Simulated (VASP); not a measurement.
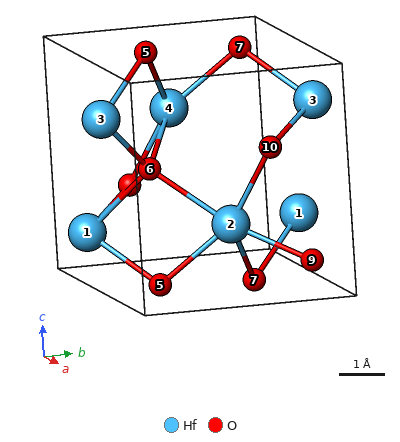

Fig. 1: The input geometry (ball-and-stick view of the cell of the calculation, seen slightly off an axis; atoms are numbered from 1 in the order of the input). Near neighbours in the crystal (not all of them lie inside the picture): Hf has 5 O at 2.03 to 2.25 Å; Hf has 6 O at 2.03 to 2.25 Å; O has 4 Hf at 2.14 to 2.25 Å; O has 3 Hf at 2.03 to 2.12 Å.

## Run report: Hf2O3, geometry relaxation (part 1 of 6)

- system: Hf2O3 (P1, 10 atoms in the cell)
- method: Kohn-Sham DFT of a periodic cell, PBE, VASP PAW PBE potentials, recommended, no spin polarisation (VASP 6.6.1)

The structure was built on a prototype by a generator; it need not be a known phase. The run did not end well.

**INCAR**
```
PREC = Accurate
ENCUT = 600
EDIFF = 1E-6
ISMEAR = 0
SIGMA = 0.05
LREAL = False
LASPH = True
NELM = 60
ALGO = Normal
ISIF = 3
LWAVE = False
LCHARG = False
GGA = PE
IBRION = 2
NSW = 40
EDIFFG = -0.005
```

**KPOINTS**
```
regular mesh
0
Gamma
  4 4 4
```

**POSCAR**
```
Hf2O3
1.0
    5.1180000000      0.0000000000      0.0000000000
    0.0000000000      5.1857000000      0.0000000000
   -0.8586630598      0.0000000000      5.2138671406
Hf O
4 6
Direct
    0.2755000000      0.0397000000      0.2080000000
    0.7245000000      0.5397000000      0.2920000000
    0.7245000000      0.9603000000      0.7920000000
    0.2755000000      0.4603000000      0.7080000000
    0.5513000000      0.2581000000      0.0199000000
    0.5513000000      0.2419000000      0.5199000000
    0.4487000000      0.7419000000      0.9801000000
    0.0742000000      0.3316000000      0.3467000000
    0.9258000000      0.8316000000      0.1533000000
    0.9258000000      0.6684000000      0.6533000000
```

Command:
```bash
cat potpaw_PBE.64/Hf_pv/POTCAR potpaw_PBE.64/O/POTCAR > POTCAR
mpirun -np 1 vasp_std > vasp.out
```

**OSZICAR**
```
N       E                     dE             d eps       ncg     rms          rms(c)
DAV:   1     0.534384222722E+03    0.53438E+03   -0.46683E+04  3240   0.185E+03
DAV:   2    -0.793102633414E+02   -0.61369E+03   -0.60031E+03  4169   0.444E+02
DAV:   3    -0.115849274025E+03   -0.36539E+02   -0.36261E+02  3784   0.932E+01
DAV:   4    -0.116569552897E+03   -0.72028E+00   -0.71609E+00  4056   0.131E+01
DAV:   5    -0.116580021302E+03   -0.10468E-01   -0.10443E-01  3881   0.153E+00    0.964E+01
DAV:   6    -0.100096916180E+03    0.16483E+02   -0.10021E+02  3519   0.427E+01    0.788E+01
DAV:   7    -0.998070808307E+02    0.28984E+00   -0.63056E+00  3920   0.135E+01    0.443E+01
DAV:   8    -0.997940090203E+02    0.13072E-01   -0.47573E-01  3831   0.410E+00    0.832E+00
DAV:   9    -0.997610240172E+02    0.32985E-01   -0.17896E-01  3920   0.221E+00    0.329E+00
DAV:  10    -0.997590447789E+02    0.19792E-02   -0.20297E-02  3972   0.750E-01    0.220E-01
DAV:  11    -0.997591057446E+02   -0.60966E-04   -0.16900E-03  4064   0.247E-01    0.119E-01
DAV:  12    -0.997591985917E+02   -0.92847E-04   -0.25978E-04  3931   0.887E-02    0.498E-02
DAV:  13    -0.997592091453E+02   -0.10554E-04   -0.47203E-05  3960   0.373E-02    0.322E-02
DAV:  14    -0.997592139847E+02   -0.48393E-05   -0.78285E-06  3520   0.169E-02    0.111E-02
DAV:  15    -0.997592151002E+02   -0.11155E-05   -0.12512E-06  2400   0.651E-03    0.961E-03
DAV:  16    -0.997592150679E+02    0.32309E-07   -0.26788E-07  2160   0.309E-03
   1 F= -.99759215E+02 E0= -.99759179E+02  d E =-.997592E+02
       N       E                     dE             d eps       ncg     rms          rms(c)
DAV:   1    -0.100466533616E+03   -0.70732E+00   -0.51266E+01  3240   0.412E+01    0.146E+01
DAV:   2    -0.999530321828E+02    0.51350E+00   -0.33153E+00  3728   0.933E+00    0.433E+00
DAV:   3    -0.998566159537E+02    0.96416E-01   -0.16125E-01  3838   0.234E+00    0.215E+00
DAV:   4    -0.998359908088E+02    0.20625E-01   -0.80598E-02  3718   0.149E+00    0.167E+00
DAV:   5    -0.998358627947E+02    0.12801E-03   -0.61741E-03  4128   0.402E-01    0.124E+00
DAV:   6    -0.998358874061E+02   -0.24611E-04   -0.11785E-03  3808   0.165E-01    0.207E-01
DAV:   7    -0.998358255850E+02    0.61821E-04   -0.35419E-04  3736   0.115E-01    0.918E-02
DAV:   8    -0.998358268949E+02   -0.13099E-05   -0.43903E-05  4104   0.354E-02    0.710E-02
DAV:   9    -0.998358260650E+02    0.82989E-06   -0.14877E-05  3312   0.224E-02    0.320E-02
DAV:  10    -0.998358271485E+02   -0.10835E-05   -0.37270E-06  2808   0.133E-02    0.527E-03
DAV:  11    -0.998358267865E+02    0.36207E-06   -0.73484E-07  2160   0.498E-03
   2 F= -.99835827E+02 E0= -.99835717E+02  d E =-.766117E-01
       N       E                     dE             d eps       ncg     rms          rms(c)
DAV:   1    -0.999081337764E+02   -0.72307E-01   -0.44602E+00  3240   0.121E+01    0.461E+00
DAV:   2    -0.998641688464E+02    0.43965E-01   -0.27331E-01  3752   0.268E+00    0.135E+00
DAV:   3    -0.998556024280E+02    0.85664E-02   -0.13199E-02  3849   0.652E-01    0.653E-01
DAV:   4    -0.998537330446E+02    0.18694E-02   -0.72393E-03  3726   0.442E-01    0.469E-01
DAV:   5    -0.998537098043E+02    0.23240E-04   -0.59444E-04  4091   0.127E-01    0.338E-01
DAV:   6    -0.998536917789E+02    0.18025E-04   -0.74399E-05  3832   0.438E-02    0.344E-02
DAV:   7    -0.998536872543E+02    0.45245E-05   -0.25458E-05  4000   0.311E-02    0.260E-02
DAV:   8    -0.998536871408E+02    0.11355E-06   -0.30020E-06  3264   0.946E-03
   3 F= -.99853687E+02 E0= -.99853609E+02  d E =-.944721E-01
       N       E                     dE             d eps       ncg     rms          rms(c)
DAV:   1    -0.998748656733E+02   -0.21178E-01   -0.19626E+01  3240   0.253E+01    0.550E+00
DAV:   2    -0.998981174520E+02   -0.23252E-01   -0.66132E-01  3856   0.432E+00    0.226E+00
DAV:   3    -0.998877340157E+02    0.10383E-01   -0.32444E-02  4192   0.113E+00    0.113E+00
DAV:   4    -0.998853526915E+02    0.23813E-02   -0.98126E-03  4168   0.613E-01    0.454E-01
DAV:   5    -0.998852959673E+02    0.56724E-04   -0.13882E-03  4280   0.235E-01    0.257E-01
DAV:   6    -0.998853111914E+02   -0.15224E-04   -0.37646E-04  3656   0.108E-01    0.100E-01
DAV:   7    -0.998852829111E+02    0.28280E-04   -0.13394E-04  4232   0.736E-02    0.312E-02
DAV:   8    -0.998852838634E+02   -0.95234E-06   -0.17962E-05  3696   0.226E-02    0.104E-02
DAV:   9    -0.998852840480E+02   -0.18458E-06   -0.92803E-07  2168   0.575E-03
   4 F= -.99885284E+02 E0= -.99885178E+02  d E =-.315969E-01
       N       E                     dE             d eps       ncg     rms          rms(c)
DAV:   1    -0.998859185982E+02   -0.63473E-03   -0.37730E-01  3240   0.351E+00    0.729E-01
DAV:   2    -0.998863323659E+02   -0.41377E-03   -0.12843E-02  3848   0.600E-01    0.308E-01
DAV:   3    -0.998861395280E+02    0.19284E-03   -0.59667E-04  4216   0.153E-01    0.158E-01
DAV:   4    -0.998860978757E+02    0.41652E-04   -0.17798E-04  4176   0.822E-02    0.626E-02
DAV:   5    -0.998860984107E+02   -0.53502E-06   -0.25999E-05  4264   0.324E-02    0.347E-02
DAV:   6    -0.998860998196E+02   -0.14089E-05   -0.60837E-06  3312   0.138E-02    0.123E-02
DAV:   7    -0.998860996895E+02    0.13004E-06   -0.18658E-06  2480   0.963E-03
   5 F= -.99886100E+02 E0= -.99885998E+02  d E =-.324125E-01
       N       E                     dE             d eps       ncg     rms          rms(c)
DAV:   1    -0.998790495260E+02    0.70503E-02   -0.59008E+00  3240   0.135E+01    0.225E+00
DAV:   2    -0.998992302909E+02   -0.20181E-01   -0.24455E-01  3669   0.258E+00    0.904E-01
DAV:   3    -0.998983052174E+02    0.92507E-03   -0.72111E-03  4318   0.555E-01    0.581E-01
DAV:   4    -0.998981399152E+02    0.16530E-03   -0.14888E-03  3912   0.213E-01    0.206E-01
DAV:   5    -0.998981500384E+02   -0.10123E-04   -0.40874E-04  4352   0.124E-01    0.632E-02
DAV:   6    -0.998981467465E+02    0.32919E-05   -0.73496E-05  4192   0.510E-02    0.314E-02
DAV:   7    -0.998981463551E+02    0.39141E-06   -0.93289E-06  3448   0.172E-02
   6 F= -.99898146E+02 E0= -.99898049E+02  d E =-.120467E-01
       N       E                     dE             d eps       ncg     rms          rms(c)
DAV:   1    -0.998981428399E+02    0.39066E-05   -0.22519E-03  3415   0.264E-01    0.456E-02
DAV:   2    -0.998981508987E+02   -0.80588E-05   -0.95298E-05  3704   0.512E-02    0.178E-02
DAV:   3    -0.998981505218E+02    0.37690E-06   -0.27151E-06  3103   0.112E-02
   7 F= -.99898151E+02 E0= -.99898053E+02  d E =-.120508E-01
       N       E                     dE             d eps       ncg     rms          rms(c)
DAV:   1    -0.998981031467E+02    0.47752E-04   -0.14884E+00  3240   0.676E+00    0.119E+00
DAV:   2    -0.999016345752E+02   -0.35314E-02   -0.58139E-02  3636   0.126E+00    0.543E-01
DAV:   3    -0.999011775031E+02    0.45707E-03   -0.22067E-03  4344   0.302E-01    0.290E-01
DAV:   4    -0.999010798399E+02    0.97663E-04   -0.44287E-04  4027   0.127E-01    0.101E-01
DAV:   5    -0.999010807626E+02   -0.92271E-06   -0.90993E-05  4240   0.562E-02    0.360E-02
DAV:   6    -0.999010805837E+02    0.17898E-06   -0.16393E-05  4131   0.257E-02    0.184E-02
DAV:   7    -0.999010809628E+02   -0.37919E-06   -0.22821E-06  2592   0.931E-03
   8 F= -.99901081E+02 E0= -.99900985E+02  d E =-.293044E-02
       N       E                     dE             d eps       ncg     rms          rms(c)
DAV:   1    -0.999010812293E+02   -0.64566E-06   -0.72155E-04  3355   0.149E-01    0.264E-02
DAV:   2    -0.999010828627E+02   -0.16334E-05   -0.27588E-05  3643   0.274E-02    0.120E-02
DAV:   3    -0.999010826737E+02    0.18907E-06   -0.79096E-07  2630   0.584E-03
   9 F= -.99901083E+02 E0= -.99900986E+02  d E =-.293215E-02
       N       E                     dE             d eps       ncg     rms          rms(c)
DAV:   1    -0.999021224202E+02   -0.10396E-02   -0.37688E-01  3240   0.349E+00    0.554E-01
DAV:   2    -0.999023343511E+02   -0.21193E-03   -0.11510E-02  3664   0.585E-01    0.299E-01
DAV:   3    -0.999020560040E+02    0.27835E-03   -0.79254E-04  4176   0.186E-01    0.100E-01
DAV:   4    -0.999020336461E+02    0.22358E-04   -0.18937E-04  4080   0.807E-02    0.417E-02
DAV:   5    -0.999020323779E+02    0.12682E-05   -0.17896E-05  4064   0.249E-02    0.238E-02
DAV:   6    -0.999020320968E+02    0.28115E-06   -0.46878E-06  3104   0.137E-02
  10 F= -.99902032E+02 E0= -.99901929E+02  d E =-.949423E-03
       N       E                     dE             d eps       ncg     rms          rms(c)
DAV:   1    -0.999021270114E+02   -0.94633E-04   -0.54377E-02  3250   0.133E+00    0.210E-01
DAV:   2    -0.999021593554E+02   -0.32344E-04   -0.16678E-03  3664   0.222E-01    0.113E-01
DAV:   3    -0.999021197301E+02    0.39625E-04   -0.11607E-04  4192   0.712E-02    0.384E-02
DAV:   4    -0.999021163939E+02    0.33362E-05   -0.27437E-05  4104   0.308E-02    0.161E-02
DAV:   5    -0.999021161304E+02    0.26346E-06   -0.24383E-06  2624   0.956E-03
  11 F= -.99902116E+02 E0= -.99902011E+02  d E =-.103346E-02
       N       E                     dE             d eps       ncg     rms          rms(c)
DAV:   1    -0.999021223820E+02   -0.59881E-05   -0.21482E-01  3240   0.262E+00    0.416E-01
DAV:   2    -0.999025759922E+02   -0.45361E-03   -0.68597E-03  3720   0.442E-01    0.171E-01
DAV:   3    -0.999025314485E+02    0.44544E-04   -0.18437E-04  4296   0.792E-02    0.974E-02
DAV:   4    -0.999025196538E+02    0.11795E-04   -0.46514E-05  3976   0.416E-02    0.341E-02
DAV:   5    -0.999025206440E+02   -0.99018E-06   -0.81952E-06  4048   0.181E-02
  12 F= -.99902521E+02 E0= -.99902416E+02  d E =-.404514E-03
       N       E                     dE             d eps       ncg     rms          rms(c)
DAV:   1    -0.999025058210E+02    0.13833E-04   -0.24237E-02  3250   0.882E-01    0.141E-01
DAV:   2    -0.999025588965E+02   -0.53076E-04   -0.77632E-04  3736   0.149E-01    0.576E-02
DAV:   3    -0.999025542251E+02    0.46713E-05   -0.19853E-05  4280   0.260E-02    0.327E-02
DAV:   4    -0.999025531817E+02    0.10434E-05   -0.47673E-06  3440   0.134E-02    0.111E-02
DAV:   5    -0.999025534692E+02   -0.28750E-06   -0.76076E-07  2160   0.584E-03
  13 F= -.99902553E+02 E0= -.99902449E+02  d E =-.437339E-03
       N       E                     dE             d eps       ncg     rms          rms(c)
DAV:   1    -0.999027056160E+02   -0.15243E-03   -0.18595E-01  3240   0.244E+00    0.467E-01
DAV:   2    -0.999028412874E+02   -0.13567E-03   -0.55347E-03  3736   0.399E-01    0.155E-01
DAV:   3    -0.999027580789E+02    0.83209E-04   -0.26214E-04  4235   0.102E-01    0.837E-02
DAV:   4    -0.999027393767E+02    0.18702E-04   -0.70995E-05  4032   0.505E-02    0.413E-02
DAV:   5    -0.999027387288E+02    0.64788E-06   -0.93575E-06  3992   0.174E-02
  14 F= -.99902739E+02 E0= -.99902637E+02  d E =-.185260E-03
       N       E                     dE             d eps       ncg     rms          rms(c)
DAV:   1    -0.999027408925E+02   -0.15158E-05   -0.26491E-03  3260   0.291E-01    0.532E-02
DAV:   2    -0.999027419749E+02   -0.10823E-05   -0.77977E-05  3707   0.480E-02    0.190E-02
DAV:   3    -0.999027406261E+02    0.13487E-05   -0.55158E-06  3441   0.142E-02    0.959E-03
DAV:   4    -0.999027403396E+02    0.28651E-06   -0.10984E-06  1950   0.758E-03
  15 F= -.99902740E+02 E0= -.99902639E+02  d E =-.186870E-03
       N       E                     dE             d eps       ncg     rms          rms(c)
DAV:   1    -0.999027018850E+02    0.38741E-04   -0.19740E-01  3240   0.234E+00    0.236E-01
DAV:   2    -0.999029733033E+02   -0.27142E-03   -0.40687E-03  3616   0.333E-01    0.120E-01
DAV:   3    -0.999029444280E+02    0.28875E-04   -0.12404E-04  4296   0.587E-02    0.645E-02
DAV:   4    -0.999029368357E+02    0.75923E-05   -0.37774E-05  3936   0.354E-02    0.236E-02
DAV:   5    -0.999029378617E+02   -0.10259E-05   -0.58377E-06  3552   0.133E-02    0.130E-02
DAV:   6    -0.999029381104E+02   -0.24873E-06   -0.54770E-07  2145   0.459E-03
  16 F= -.99902938E+02 E0= -.99902838E+02  d E =-.197771E-03
       N       E                     dE             d eps       ncg     rms          rms(c)
DAV:   1    -0.999029164568E+02    0.21405E-04   -0.33832E-02  3250   0.969E-01    0.963E-02
DAV:   2    -0.999029637165E+02   -0.47260E-04   -0.69866E-04  3624   0.138E-01    0.495E-02
DAV:   3    -0.999029587766E+02    0.49398E-05   -0.20991E-05  4283   0.242E-02    0.268E-02
DAV:   4    -0.999029575827E+02    0.11939E-05   -0.64537E-06  3392   0.148E-02    0.962E-03
DAV:   5    -0.999029578829E+02   -0.30020E-06   -0.97739E-07  2135   0.593E-03
  17 F= -.99902958E+02 E0= -.99902858E+02  d E =-.217543E-03
       N       E                     dE             d eps       ncg     rms          rms(c)
DAV:   1    -0.999029199354E+02    0.37647E-04   -0.18184E-01  3240   0.225E+00    0.151E-01
DAV:   2    -0.999031987630E+02   -0.27883E-03   -0.35324E-03  3600   0.310E-01    0.687E-02
DAV:   3    -0.999031752631E+02    0.23500E-04   -0.98853E-05  4272   0.514E-02    0.447E-02
DAV:   4    -0.999031645615E+02    0.10702E-04   -0.32356E-05  3848   0.333E-02    0.138E-02
DAV:   5    -0.999031647166E+02   -0.15504E-06   -0.61531E-06  3368   0.139E-02
  18 F= -.99903165E+02 E0= -.99903067E+02  d E =-.206834E-03
       N       E                     dE             d eps       ncg     rms          rms(c)
DAV:   1    -0.999024243374E+02    0.74022E-03   -0.65508E-01  3240   0.428E+00    0.288E-01
DAV:   2    -0.999034315646E+02   -0.10072E-02   -0.12695E-02  3600   0.588E-01    0.131E-01
DAV:   3    -0.999033469872E+02    0.84577E-04   -0.35478E-04  4296   0.972E-02    0.852E-02
DAV:   4    -0.999033091652E+02    0.37822E-04   -0.11653E-04  3848   0.631E-02    0.262E-02
DAV:   5    -0.999033101857E+02   -0.10205E-05   -0.22345E-05  3688   0.263E-02    0.163E-02
DAV:   6    -0.999033098843E+02    0.30143E-06   -0.13066E-06  2408   0.772E-03
  19 F= -.99903310E+02 E0= -.99903215E+02  d E =-.352001E-03
       N       E                     dE             d eps       ncg     rms          rms(c)
DAV:   1    -0.999033430991E+02   -0.32913E-04   -0.60484E-02  3250   0.128E+00    0.671E-02
DAV:   2    -0.999034384335E+02   -0.95334E-04   -0.11169E-03  3600   0.172E-01    0.370E-02
DAV:   3    -0.999034315323E+02    0.69012E-05   -0.33290E-05  4296   0.300E-02    0.217E-02
DAV:   4    -0.999034289018E+02    0.26305E-05   -0.86706E-06  3616   0.169E-02    0.695E-03
DAV:   5    -0.999034289755E+02   -0.73740E-07   -0.14857E-06  2376   0.733E-03
  20 F= -.99903429E+02 E0= -.99903335E+02  d E =-.119091E-03
       N       E                     dE             d eps       ncg     rms          rms(c)
DAV:   1    -0.999029266165E+02    0.50229E-03   -0.54358E-01  3240   0.382E+00    0.202E-01
DAV:   2    -0.999037788027E+02   -0.85219E-03   -0.10000E-02  3600   0.516E-01    0.111E-01
DAV:   3    -0.999037175024E+02    0.61300E-04   -0.29373E-04  4272   0.886E-02    0.649E-02
DAV:   4    -0.999036940272E+02    0.23475E-04   -0.78540E-05  3920   0.507E-02    0.202E-02
DAV:   5    -0.999036947780E+02   -0.75083E-06   -0.14358E-05  3632   0.214E-02    0.109E-02
DAV:   6    -0.999036948573E+02   -0.79342E-07   -0.12282E-06  2176   0.686E-03
  21 F= -.99903695E+02 E0= -.99903603E+02  d E =-.384973E-03
       N       E                     dE             d eps       ncg     rms          rms(c)
DAV:   1    -0.999007260718E+02    0.29687E-02   -0.21741E+00  3240   0.765E+00    0.404E-01
DAV:   2    -0.999041383516E+02   -0.34123E-02   -0.40139E-02  3595   0.103E+00    0.222E-01
DAV:   3    -0.999038907166E+02    0.24764E-03   -0.11861E-03  4272   0.178E-01    0.130E-01
DAV:   4    -0.999037956106E+02    0.95106E-04   -0.31987E-04  3928   0.102E-01    0.407E-02
DAV:   5    -0.999037981741E+02   -0.25635E-05   -0.58308E-05  3632   0.435E-02    0.218E-02
DAV:   6    -0.999037986340E+02   -0.45981E-06   -0.59561E-06  3792   0.138E-02
  22 F= -.99903799E+02 E0= -.99903712E+02  d E =-.488750E-03
       N       E                     dE             d eps       ncg     rms          rms(c)
DAV:   1    -0.999035873426E+02    0.21083E-03   -0.16633E-01  3240   0.211E+00    0.112E-01
DAV:   2    -0.999038460715E+02   -0.25873E-03   -0.30393E-03  3585   0.284E-01    0.610E-02
DAV:   3    -0.999038268224E+02    0.19249E-04   -0.90289E-05  4288   0.493E-02    0.356E-02
DAV:   4    -0.999038195438E+02    0.72786E-05   -0.23674E-05  3656   0.278E-02    0.110E-02
DAV:   5    -0.999038197366E+02   -0.19277E-06   -0.44119E-06  3336   0.120E-02
  23 F= -.99903820E+02 E0= -.99903732E+02  d E =-.509852E-03
       N       E                     dE             d eps       ncg     rms          rms(c)
DAV:   1    -0.999036372593E+02    0.18228E-03   -0.30333E-01  3240   0.279E+00    0.159E-01
DAV:   2    -0.999041116996E+02   -0.47444E-03   -0.52454E-03  3590   0.370E-01    0.866E-02
DAV:   3    -0.999040835713E+02    0.28128E-04   -0.13642E-04  4200   0.574E-02    0.489E-02
DAV:   4    -0.999040734381E+02    0.10133E-04   -0.37625E-05  3568   0.339E-02    0.128E-02
DAV:   5    -0.999040740640E+02   -0.62598E-06   -0.64881E-06  3352   0.136E-02
  24 F= -.99904074E+02 E0= -.99903987E+02  d E =-.254327E-03
       N       E                     dE             d eps       ncg     rms          rms(c)
DAV:   1    -0.999010148346E+02    0.30586E-02   -0.23271E+00  3240   0.773E+00    0.439E-01
DAV:   2    -0.999046906208E+02   -0.36758E-02   -0.40501E-02  3590   0.103E+00    0.240E-01
DAV:   3    -0.999044787853E+02    0.21184E-03   -0.10544E-03  4192   0.159E-01    0.137E-01
DAV:   4    -0.999044022366E+02    0.76549E-04   -0.29034E-04  3827   0.941E-02    0.363E-02
DAV:   5    -0.999044072772E+02   -0.50406E-05   -0.51663E-05  3656   0.380E-02    0.157E-02
DAV:   6    -0.999044072678E+02    0.94160E-08   -0.36318E-06  3715   0.105E-02
  25 F= -.99904407E+02 E0= -.99904323E+02  d E =-.587531E-03
       N       E                     dE             d eps       ncg     rms          rms(c)
DAV:   1    -0.999041734656E+02    0.23381E-03   -0.50935E-01  3240   0.355E+00    0.267E-01
DAV:   2    -0.999047916358E+02   -0.61817E-03   -0.88492E-03  3595   0.471E-01    0.122E-01
DAV:   3    -0.999047181726E+02    0.73463E-04   -0.25456E-04  4200   0.843E-02    0.639E-02
DAV:   4    -0.999046951637E+02    0.23009E-04   -0.91439E-05  3904   0.537E-02    0.271E-02
```

The PBE cell relaxation behind this (10 atoms in its input) lasted 32 min of wall time on one MPI rank of Intel Xeon 6975P-C (Granite Rapids). The host was shared with other jobs, which can slow a run.
